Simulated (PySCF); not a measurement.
**CH₉NSi₃: NMR shifts at several levels of theory**

How much do the NMR shifts of CH₉NSi₃ (`[H]/N=C/[SiH]([SiH3])[SiH3]`) depend on the level of theory, and what does each level cost?

Programs: PySCF 2.14.0, with density-fitted response routines of our own. Each step states its level of theory. These are calculated values for one molecule in the gas phase, unless marked as measured. Atoms are numbered from 0 throughout.

## 1. The molecule as given

14 atoms, charge 0, multiplicity 1; geometry from: GFN2-xTB. The atoms were then displaced at random by about 0.01 Å, so the start is not that level's minimum.

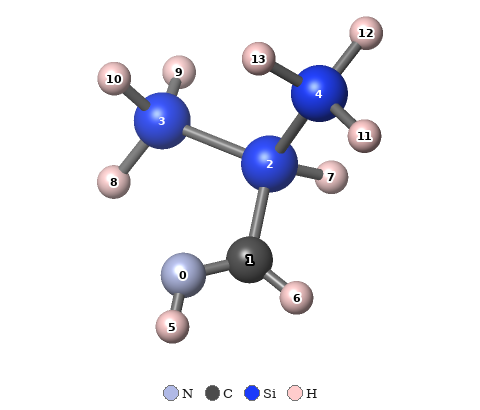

The starting geometry (nitrogen light blue, carbon dark grey, silicon blue, hydrogen pink), atoms numbered.

## 2. Relaxing the molecule at PBE0-D3(BJ)/def2-SVP

The job: settings as JSON, then the geometry in Å.

```
{"job": {"xc": "PBE0", "basis": "def2-SVP", "d3": "d3bj", "grid": 1, "shake": 0.01, "kind": "geom"}, "charge": 0, "multiplicity": 1}
N     -1.820070    -1.074930     0.979420
C     -1.158280    -1.327750    -0.044600
Si     0.025950     0.004050    -0.686410
Si    -0.737140     2.060790     0.024450
Si     2.163440    -0.677980    -0.005740
H     -2.460130    -1.782140     1.319740
H     -1.187230    -2.302420    -0.549270
H     -0.021440    -0.150090    -2.154100
H     -2.226100     2.125450     0.182030
H     -0.395330     3.113590    -0.910260
H     -0.190930     2.441060     1.322060
H      2.366550    -2.124610     0.027490
H      3.181800    -0.120030    -0.879240
H      2.451770    -0.200070     1.366670
```

Run with:

```bash
$ OMP_NUM_THREADS=1 python probes_run.py task.json out
```

This one command runs all jobs of the session in turn.

Log:

```text
step   0  E = -965.88372824  max force = 0.031225
step   1  E = -965.89167857  max force = 0.003296
step   2  E = -965.89202442  max force = 0.003430
step   3  E = -965.89228557  max force = 0.001995
step   4  E = -965.89241071  max force = 0.000857
step   5  E = -965.89279299  max force = 0.004245
step   6  E = -965.89299361  max force = 0.004242
step   7  E = -965.89316299  max force = 0.001694
step   8  E = -965.89325731  max force = 0.001618
step   9  E = -965.89330033  max force = 0.001461
step  10  E = -965.89333077  max force = 0.000849
step  11  E = -965.89334051  max force = 0.000336
optimisation converged
```

Wall time 80 s (1 thread of Arm Neoverse V2, shared host); peak memory 0.5 GiB.

Relaxation path:

| step | energy from step 0 (eV) | largest force component (eV/Å) |
| --- | --- | --- |
| 0 | 0.0000 | 1.6057 |
| 1 | -0.2163 | 0.1695 |
| 2 | -0.2258 | 0.1764 |
| 3 | -0.2329 | 0.1026 |
| 4 | -0.2363 | 0.0441 |
| 5 | -0.2467 | 0.2183 |
| 6 | -0.2521 | 0.2181 |
| 7 | -0.2567 | 0.0871 |
| 8 | -0.2593 | 0.0832 |
| 9 | -0.2605 | 0.0751 |
| 10 | -0.2613 | 0.0437 |
| 11 | -0.2616 | 0.0173 |

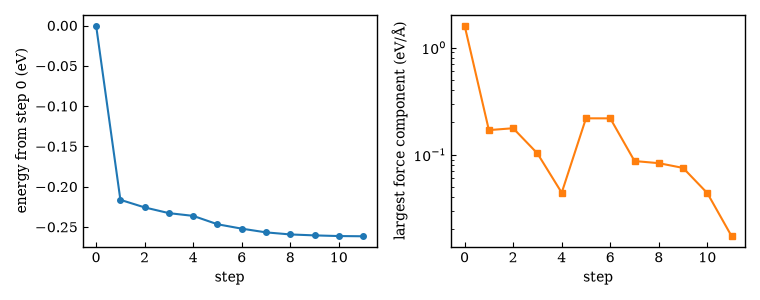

Energy and force, step by step.

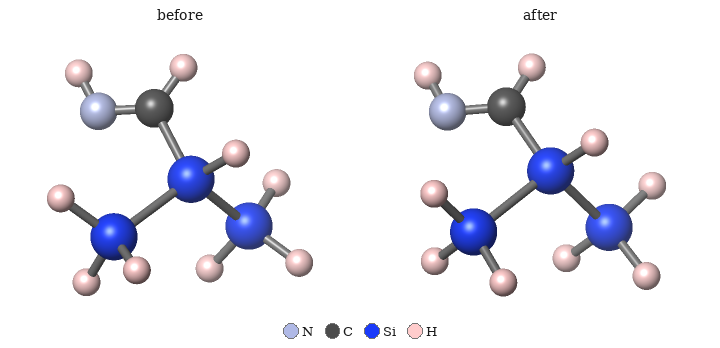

The geometry before (left) and after (right).

Close pairs (by a distance rule), those that changed most:

| bond | before (Å) | after (Å) | change (Å) |
| --- | --- | --- | --- |
| Si3–H9 | 1.449 | 1.498 | +0.049 |
| Si4–H12 | 1.453 | 1.496 | +0.043 |
| Si4–H11 | 1.461 | 1.497 | +0.036 |
| Si2–Si3 | 2.306 | 2.342 | +0.035 |
| Si3–H10 | 1.458 | 1.493 | +0.034 |
| N0–C1 | 1.245 | 1.273 | +0.028 |
| Si2–H7 | 1.477 | 1.500 | +0.024 |
| N0–H5 | 1.013 | 1.028 | +0.015 |

The next job starts from the end point, and lists it.

| at the end point | value |
| --- | --- |
| point group (found at 0.08 Å tolerance) | C1 |
| rotational constants (GHz, main isotopes) | 2.449, 1.639, 1.127 |
| dipole moment (D) | 1.93 |

## 3. Shielding tensors: PBE0/6-31G*

The job: settings as JSON, then the geometry in Å.

```
{"job": {"kind": "nmr", "xc": "PBE0", "basis": "6-31G*", "pop": true}, "charge": 0, "multiplicity": 1}
N     -1.964716    -0.888652     1.013819
C     -1.179638    -1.357743     0.128036
Si    -0.013041    -0.126179    -0.735507
Si    -0.723430     1.978034     0.006403
Si     2.203693    -0.573130    -0.103789
H     -2.543866    -1.625308     1.435370
H     -1.148742    -2.435559    -0.138009
H     -0.121152    -0.298735    -2.221680
H     -2.165038     2.192679    -0.316584
H      0.081394     3.044824    -0.669915
H     -0.501448     2.088486     1.478267
H      2.579734    -1.985915    -0.424355
H      3.136821     0.345980    -0.826074
H      2.357915    -0.359275     1.368216
```

Method: GIAO PBE0/6-31G* NMR shielding, non-relativistic, gas phase.

Log:

```text
coarse grid: 12600 points
cycle   1  E = -966.2065090833  dE = -3.614e-02  |g| = 3.017e-01  |ddm| = 3.218e+00
cycle   2  E = -966.1735671555  dE =  3.294e-02  |g| = 4.860e-01  |ddm| = 8.529e-01
cycle   3  E = -966.2297703445  dE = -5.620e-02  |g| = 7.172e-02  |ddm| = 5.359e-01
cycle   4  E = -966.2308603198  dE = -1.090e-03  |g| = 2.912e-02  |ddm| = 8.647e-02
cycle   5  E = -966.2310883725  dE = -2.281e-04  |g| = 3.460e-03  |ddm| = 3.201e-02
cycle   6  E = -966.2310920831  dE = -3.711e-06  |g| = 4.950e-04  |ddm| = 6.003e-03
final grid: 106328 points
cycle   7  E = -966.1661110725  dE = -9.529e-06  |g| = 4.787e-03  |ddm| = 1.336e-02
cycle   8  E = -966.1661073247  dE =  3.748e-06  |g| = 6.220e-03  |ddm| = 1.261e-02
cycle   9  E = -966.1661170178  dE = -9.693e-06  |g| = 1.088e-03  |ddm| = 7.418e-03
cycle  10  E = -966.1661173041  dE = -2.863e-07  |g| = 1.720e-04  |ddm| = 9.433e-04
cycle  11  E = -966.1661173109  dE = -6.853e-09  |g| = 3.565e-05  |ddm| = 1.875e-04
cycle  12  E = -966.1661173114  dE = -4.352e-10  |g| = 7.298e-06  |ddm| = 6.616e-05
converged SCF energy = -966.1661173114

GIAO shielding tensors (ppm)
atom      isotropic    diamagn.    paramagn.     s11        s22        s33       span
  0 N     -115.966     317.355    -433.322   -443.502   -138.031    233.634    677.135
  1 C       15.751     254.624    -238.874    -67.038    -28.329    142.619    209.657
  2 Si     455.992     883.796    -427.804    398.442    461.268    508.267    109.825
  3 Si     488.357     881.842    -393.485    485.644    486.708    492.720      7.076
  4 Si     489.263     882.075    -392.812    482.805    490.926    494.058     11.253
  5 H       20.322      27.822      -7.501     13.097     23.318     24.550     11.453
  6 H       22.768      28.922      -6.154     21.418     22.185     24.702      3.284
  7 H       27.520      30.027      -2.506     24.900     25.574     32.088      7.188
  8 H       28.134      29.199      -1.065     25.061     25.792     33.548      8.486
  9 H       28.462      29.478      -1.016     25.277     26.659     33.449      8.172
 10 H       28.076      30.126      -2.051     25.178     26.105     32.943      7.765
 11 H       28.097      29.313      -1.215     24.856     25.897     33.540      8.684
 12 H       28.260      29.358      -1.098     25.251     26.289     33.240      7.989
 13 H       28.225      30.174      -1.949     24.880     26.739     33.055      8.175
```

It took 9.7 s on 1 thread of Arm Neoverse V2, shared host; peak memory 0.58 GiB.

Shifts follow as δ = σ(reference) − σ, with reference shieldings (ppm) from runs at the same level and on the same kind of geometry: 1H TMS 31.96, 13C TMS 194.1, 29Si TMS 418.1, 15N NH3 259.4. The references are single molecules in the gas phase, so shifts against H2O, NH3, PH3, H3PO4 or CFCl3 are not on the usual liquid scales and can be off by tens of ppm. Atoms listed in one row are averaged.

| atoms | environment | σ (ppm) | δ (ppm) |
| --- | --- | --- | --- |
| C1 | C=N carbon | 15.8 | 178.4 |
| H5 | hydrogen on an imine nitrogen | 20.32 | 11.64 |
| H6 | hydrogen on a C=N carbon | 22.77 | 9.19 |
| H7 | hydrogen on a silicon bonded to C, 2 Si | 27.52 | 4.44 |
| H8, H9, H10, H11, H12, H13 | hydrogen on a silicon bonded to Si | 28.21 | 3.75 |
| N0 | imine nitrogen | -116.0 | 375.4 |
| Si2 | silicon bonded to C, 2 Si, H | 456.0 | -37.9 |
| Si3, Si4 | silicon bonded to Si, 3 H | 488.8 | -70.7 |

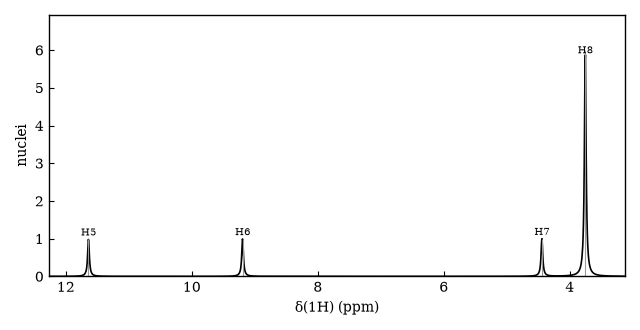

1H lines at the computed shifts, without couplings. Lines are broadened to a width of 0.03 ppm (Lorentzian).

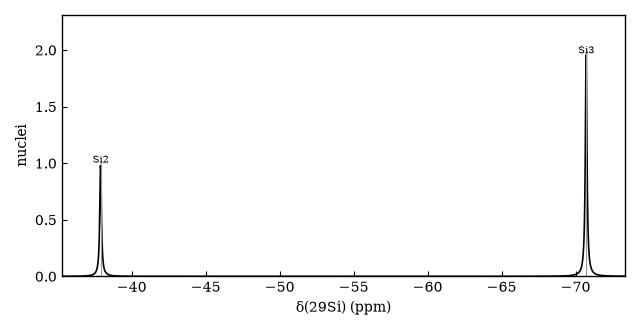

29Si lines at the computed shifts, without couplings. Lines are broadened to a width of 0.13 ppm (Lorentzian).

The run also stored atomic charges by several schemes (e):

| atoms | Mulliken | IAO | Hirshfeld | ESP fit |
| --- | --- | --- | --- | --- |
| N0 | -0.50 | -0.40 | -0.19 | -0.62 |
| C1 | -0.14 | -0.20 | -0.03 | 0.21 |
| Si2 | 0.16 | 0.30 | 0.15 | 0.15 |
| Si3, Si4 | 0.16 | 0.28 | 0.19 | 0.11 |

ESP fit charges:

N0 -0.62; C1 0.21; Si2 0.15; Si3 0.12; Si4 0.11; H5 0.34; H6 0.02; H7 -0.08; H8 -0.04; H9 -0.05; H10 -0.04; H11 -0.05; H12 -0.04; H13 -0.04

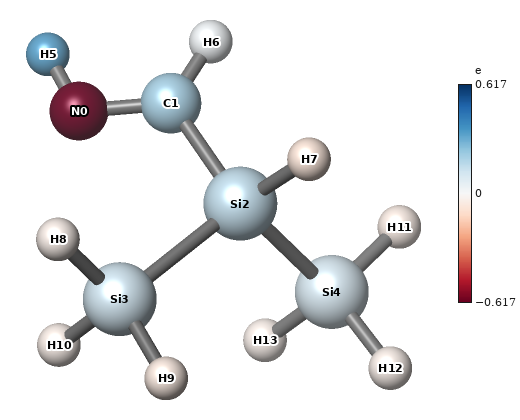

ESP fit charges, as colours on the atoms.

Mayer bond orders: N0–C1 1.94, C1–Si2 0.91, Si2–Si3 0.90, Si2–Si4 0.89.

## 4. Shielding tensors: PBE0/6-311+G(2d,p)

The job, as its differences from that of step 3:

```diff
@@ -1,2 +1,2 @@
-{"job": {"kind": "nmr", "xc": "PBE0", "basis": "6-31G*", "pop": true}, "charge": 0, "multiplicity": 1}
+{"job": {"kind": "nmr", "xc": "PBE0", "basis": "6-311+G(2d,p)", "pop": true}, "charge": 0, "multiplicity": 1}
 N     -1.964716    -0.888652     1.013819
```

With the program's defaults for keys left out, this is: GIAO PBE0/6-311+G(2d,p) NMR shielding, non-relativistic, gas phase.

Log:

```text
coarse grid: 12600 points
cycle   1  E = -966.2543431537  dE = -6.608e-02  |g| = 3.464e-01  |ddm| = 2.833e+00
cycle   2  E = -966.2180308382  dE =  3.631e-02  |g| = 5.160e-01  |ddm| = 7.646e-01
cycle   3  E = -966.2771986578  dE = -5.917e-02  |g| = 1.059e-01  |ddm| = 4.871e-01
cycle   4  E = -966.2793254307  dE = -2.127e-03  |g| = 3.433e-02  |ddm| = 8.529e-02
cycle   5  E = -966.2796153604  dE = -2.899e-04  |g| = 7.009e-03  |ddm| = 3.368e-02
cycle   6  E = -966.2796289298  dE = -1.357e-05  |g| = 7.952e-04  |ddm| = 8.383e-03
cycle   7  E = -966.2796291219  dE = -1.920e-07  |g| = 2.489e-04  |ddm| = 1.155e-03
final grid: 106328 points
cycle   8  E = -966.2825671081  dE = -2.189e-05  |g| = 4.679e-03  |ddm| = 3.775e-02
cycle   9  E = -966.2825622171  dE =  4.891e-06  |g| = 6.529e-03  |ddm| = 9.335e-03
cycle  10  E = -966.2825718020  dE = -9.585e-06  |g| = 1.211e-03  |ddm| = 5.682e-03
cycle  11  E = -966.2825721320  dE = -3.301e-07  |g| = 2.631e-04  |ddm| = 9.176e-04
cycle  12  E = -966.2825721483  dE = -1.626e-08  |g| = 5.980e-05  |ddm| = 2.604e-04
cycle  13  E = -966.2825721495  dE = -1.214e-09  |g| = 1.102e-05  |ddm| = 8.865e-05
cycle  14  E = -966.2825721495  dE = -2.956e-11  |g| = 2.731e-06  |ddm| = 1.332e-05
converged SCF energy = -966.2825721495

GIAO shielding tensors (ppm)
atom      isotropic    diamagn.    paramagn.     s11        s22        s33       span
  0 N     -146.144     319.183    -465.327   -491.642   -173.952    227.163    718.805
  1 C       -9.020     254.455    -263.474   -102.682    -56.110    131.732    234.413
  2 Si     414.122     882.331    -468.208    362.172    412.142    468.053    105.881
  3 Si     449.477     881.713    -432.236    443.581    449.911    454.940     11.360
  4 Si     450.185     881.652    -431.467    440.624    452.706    457.226     16.602
  5 H       20.085      28.993      -8.908     12.190     23.769     24.296     12.105
  6 H       21.792      30.172      -8.380     19.861     21.360     24.155      4.294
  7 H       26.831      28.924      -2.093     24.505     24.894     31.095      6.590
  8 H       27.487      28.931      -1.444     24.582     25.141     32.737      8.154
  9 H       27.819      29.390      -1.571     24.833     25.876     32.747      7.913
 10 H       27.508      29.821      -2.312     24.840     25.552     32.133      7.293
 11 H       27.435      28.952      -1.517     24.419     25.196     32.691      8.273
 12 H       27.605      29.204      -1.599     24.692     25.597     32.525      7.833
 13 H       27.719      29.747      -2.028     24.600     26.128     32.428      7.828
```

Wall time 27 s (1 thread of Arm Neoverse V2, shared host); peak memory 0.99 GiB.

In short: δ C1 195.5, N0 408.0, Si2 -69.7, Si3 -105.4, H5 11.43, H6 9.72 ppm (means over like atoms).

## 5. Nuclear shieldings: PBE0/def2-SVP

The job, as its differences from that of step 4:

```diff
@@ -1,2 +1,2 @@
-{"job": {"kind": "nmr", "xc": "PBE0", "basis": "6-311+G(2d,p)", "pop": true}, "charge": 0, "multiplicity": 1}
+{"job": {"kind": "nmr", "xc": "PBE0", "basis": "def2-SVP", "pop": true}, "charge": 0, "multiplicity": 1}
 N     -1.964716    -0.888652     1.013819
```

With the program's defaults for keys left out, this is: GIAO PBE0/def2-SVP NMR shielding, non-relativistic, gas phase.

Log:

```text
coarse grid: 12600 points
cycle   1  E = -965.7405804567  dE = -6.629e-02  |g| = 3.002e-01  |ddm| = 3.476e+00
cycle   2  E = -965.7053988358  dE =  3.518e-02  |g| = 4.934e-01  |ddm| = 8.063e-01
cycle   3  E = -965.7633745106  dE = -5.798e-02  |g| = 6.858e-02  |ddm| = 5.184e-01
cycle   4  E = -965.7643602861  dE = -9.858e-04  |g| = 2.872e-02  |ddm| = 8.368e-02
cycle   5  E = -965.7645857679  dE = -2.255e-04  |g| = 3.667e-03  |ddm| = 3.169e-02
cycle   6  E = -965.7645900380  dE = -4.270e-06  |g| = 6.382e-04  |ddm| = 6.635e-03
final grid: 106328 points
cycle   7  E = -965.8808370010  dE = -9.336e-06  |g| = 4.498e-03  |ddm| = 2.017e-02
cycle   8  E = -965.8808334745  dE =  3.526e-06  |g| = 5.896e-03  |ddm| = 1.153e-02
cycle   9  E = -965.8808421904  dE = -8.716e-06  |g| = 1.043e-03  |ddm| = 6.820e-03
cycle  10  E = -965.8808424578  dE = -2.674e-07  |g| = 1.622e-04  |ddm| = 9.534e-04
cycle  11  E = -965.8808424641  dE = -6.286e-09  |g| = 3.661e-05  |ddm| = 1.960e-04
cycle  12  E = -965.8808424646  dE = -4.975e-10  |g| = 8.061e-06  |ddm| = 6.210e-05
converged SCF energy = -965.8808424646

GIAO shielding tensors (ppm)
atom      isotropic    diamagn.    paramagn.     s11        s22        s33       span
  0 N     -131.096     314.929    -446.025   -484.140   -150.763    241.616    725.756
  1 C        8.872     257.602    -248.730    -76.180    -40.482    143.277    219.457
  2 Si     473.688     883.892    -410.205    419.438    470.171    531.454    112.016
  3 Si     506.967     879.859    -372.891    497.868    504.629    518.405     20.537
  4 Si     506.922     880.277    -373.356    494.202    506.166    520.396     26.194
  5 H       19.430      28.530      -9.100     10.697     23.525     24.069     13.372
  6 H       22.433      30.486      -8.053     20.836     21.760     24.702      3.866
  7 H       26.989      30.260      -3.271     24.552     25.034     31.381      6.829
  8 H       27.610      28.684      -1.074     24.484     25.211     33.135      8.652
  9 H       28.017      29.067      -1.050     24.917     26.074     33.059      8.142
 10 H       27.683      29.569      -1.885     24.853     25.641     32.556      7.703
 11 H       27.516      28.960      -1.444     24.286     25.279     32.984      8.697
 12 H       27.748      28.961      -1.213     24.722     25.693     32.829      8.107
 13 H       27.804      29.661      -1.857     24.606     26.166     32.642      8.036
```

Run time: 11 s. Hardware: 1 thread of Arm Neoverse V2, shared host; peak memory 0.65 GiB.

In short: δ C1 184.9, N0 400.9, Si2 -66.5, Si3 -99.8, H5 11.91, H6 8.91 ppm (means over like atoms).

## 6. Shielding tensors: PBE0/def2-TZVP

The job, as its differences from that of step 5:

```diff
@@ -1,2 +1,2 @@
-{"job": {"kind": "nmr", "xc": "PBE0", "basis": "def2-SVP", "pop": true}, "charge": 0, "multiplicity": 1}
+{"job": {"kind": "nmr", "xc": "PBE0", "basis": "def2-TZVP", "pop": true}, "charge": 0, "multiplicity": 1}
 N     -1.964716    -0.888652     1.013819
```

Method: GIAO PBE0/def2-TZVP NMR shielding, non-relativistic, gas phase.

Log:

```text
coarse grid: 12600 points
cycle   1  E = -966.2709187295  dE = -5.778e-02  |g| = 3.303e-01  |ddm| = 2.683e+00
cycle   2  E = -966.2344200752  dE =  3.650e-02  |g| = 5.182e-01  |ddm| = 8.349e-01
cycle   3  E = -966.2949028751  dE = -6.048e-02  |g| = 8.940e-02  |ddm| = 5.463e-01
cycle   4  E = -966.2963785242  dE = -1.476e-03  |g| = 3.487e-02  |ddm| = 6.471e-02
cycle   5  E = -966.2966791750  dE = -3.007e-04  |g| = 6.308e-03  |ddm| = 2.728e-02
cycle   6  E = -966.2966903500  dE = -1.118e-05  |g| = 7.736e-04  |ddm| = 6.851e-03
cycle   7  E = -966.2966905400  dE = -1.900e-07  |g| = 2.268e-04  |ddm| = 8.639e-04
final grid: 106328 points
cycle   8  E = -966.2898038314  dE = -2.103e-05  |g| = 4.970e-03  |ddm| = 2.131e-02
cycle   9  E = -966.2897986271  dE =  5.204e-06  |g| = 6.823e-03  |ddm| = 9.850e-03
cycle  10  E = -966.2898089667  dE = -1.034e-05  |g| = 1.289e-03  |ddm| = 6.230e-03
cycle  11  E = -966.2898093390  dE = -3.723e-07  |g| = 2.748e-04  |ddm| = 8.756e-04
cycle  12  E = -966.2898093569  dE = -1.788e-08  |g| = 5.960e-05  |ddm| = 2.190e-04
cycle  13  E = -966.2898093581  dE = -1.227e-09  |g| = 1.262e-05  |ddm| = 6.446e-05
cycle  14  E = -966.2898093582  dE = -4.115e-11  |g| = 2.847e-06  |ddm| = 1.222e-05
converged SCF energy = -966.2898093582

GIAO shielding tensors (ppm)
atom      isotropic    diamagn.    paramagn.     s11        s22        s33       span
  0 N     -151.185     313.043    -464.228   -503.882   -178.015    228.342    732.225
  1 C      -10.002     249.148    -259.151   -104.445    -57.630    132.068    236.513
  2 Si     404.802     878.857    -474.055    350.151    403.486    460.770    110.619
  3 Si     439.173     880.427    -441.254    433.036    439.513    444.971     11.935
  4 Si     439.778     880.362    -440.584    430.127    442.293    446.913     16.786
  5 H       19.959      28.573      -8.614     11.686     23.831     24.359     12.673
  6 H       21.846      29.521      -7.675     19.897     21.476     24.165      4.268
  7 H       26.800      29.415      -2.615     24.495     24.919     30.987      6.492
  8 H       27.458      28.904      -1.447     24.610     25.131     32.633      8.023
  9 H       27.789      29.192      -1.403     24.860     25.858     32.650      7.790
 10 H       27.508      29.666      -2.158     24.916     25.554     32.054      7.139
 11 H       27.400      28.921      -1.520     24.439     25.165     32.597      8.158
 12 H       27.565      29.009      -1.444     24.708     25.576     32.411      7.704
 13 H       27.707      29.622      -1.915     24.675     26.121     32.325      7.650
```

It took 31 s on 1 thread of Arm Neoverse V2, shared host; peak memory 0.95 GiB.

In short: δ C1 196.7, N0 417.1, Si2 -73.2, Si3 -107.9, H5 11.52, H6 9.63 ppm (means over like atoms).

## 7. NMR shieldings: PBE0/cc-pVDZ

The job, as its differences from that of step 6:

```diff
@@ -1,2 +1,2 @@
-{"job": {"kind": "nmr", "xc": "PBE0", "basis": "def2-TZVP", "pop": true}, "charge": 0, "multiplicity": 1}
+{"job": {"kind": "nmr", "xc": "PBE0", "basis": "cc-pVDZ", "pop": true}, "charge": 0, "multiplicity": 1}
 N     -1.964716    -0.888652     1.013819
```

With the program's defaults for keys left out, this is: GIAO PBE0/cc-pVDZ NMR shielding, non-relativistic, gas phase.

Log:

```text
coarse grid: 12600 points
cycle   1  E = -966.1825147079  dE =  1.064e-02  |g| = 3.056e-01  |ddm| = 6.391e+00
cycle   2  E = -966.1455005445  dE =  3.701e-02  |g| = 5.049e-01  |ddm| = 1.175e+00
cycle   3  E = -966.2061943545  dE = -6.069e-02  |g| = 6.876e-02  |ddm| = 6.971e-01
cycle   4  E = -966.2071914674  dE = -9.971e-04  |g| = 2.905e-02  |ddm| = 1.370e-01
cycle   5  E = -966.2074214507  dE = -2.300e-04  |g| = 3.833e-03  |ddm| = 5.383e-02
cycle   6  E = -966.2074264257  dE = -4.975e-06  |g| = 6.471e-04  |ddm| = 9.771e-03
final grid: 106328 points
cycle   7  E = -966.2261994234  dE = -8.002e-06  |g| = 4.828e-03  |ddm| = 3.267e-02
cycle   8  E = -966.2261959289  dE =  3.495e-06  |g| = 6.108e-03  |ddm| = 1.940e-02
cycle   9  E = -966.2262055785  dE = -9.650e-06  |g| = 9.549e-04  |ddm| = 1.066e-02
cycle  10  E = -966.2262057987  dE = -2.202e-07  |g| = 2.080e-04  |ddm| = 1.468e-03
cycle  11  E = -966.2262058088  dE = -1.015e-08  |g| = 3.864e-05  |ddm| = 3.288e-04
cycle  12  E = -966.2262058094  dE = -5.632e-10  |g| = 8.961e-06  |ddm| = 1.072e-04
converged SCF energy = -966.2262058094

GIAO shielding tensors (ppm)
atom      isotropic    diamagn.    paramagn.     s11        s22        s33       span
  0 N     -124.107     315.394    -439.502   -464.924   -144.643    237.246    702.170
  1 C       11.262     253.117    -241.854    -74.998    -35.045    143.829    218.827
  2 Si     472.827     885.686    -412.859    421.734    474.215    522.532    100.798
  3 Si     509.588     882.217    -372.630    504.245    509.512    515.006     10.761
  4 Si     509.821     882.378    -372.557    498.995    512.693    517.775     18.780
  5 H       19.462      28.593      -9.131     10.746     23.429     24.209     13.463
  6 H       22.015      30.025      -8.011     20.540     21.353     24.151      3.611
  7 H       26.952      29.859      -2.907     24.421     24.873     31.562      7.141
  8 H       27.551      28.826      -1.275     24.417     24.974     33.263      8.846
  9 H       27.953      29.218      -1.265     24.768     25.943     33.146      8.377
 10 H       27.623      29.814      -2.191     24.728     25.467     32.674      7.946
 11 H       27.512      29.057      -1.545     24.256     25.104     33.176      8.920
 12 H       27.725      29.110      -1.384     24.646     25.602     32.929      8.284
 13 H       27.778      29.867      -2.089     24.463     26.033     32.838      8.375
```

Wall time 13 s (1 thread of Arm Neoverse V2, shared host); peak memory 0.71 GiB.

In short: δ C1 185.5, N0 397.2, Si2 -54.2, Si3 -91.1, H5 11.83, H6 9.28 ppm (means over like atoms).

[end of part 1 of 2]
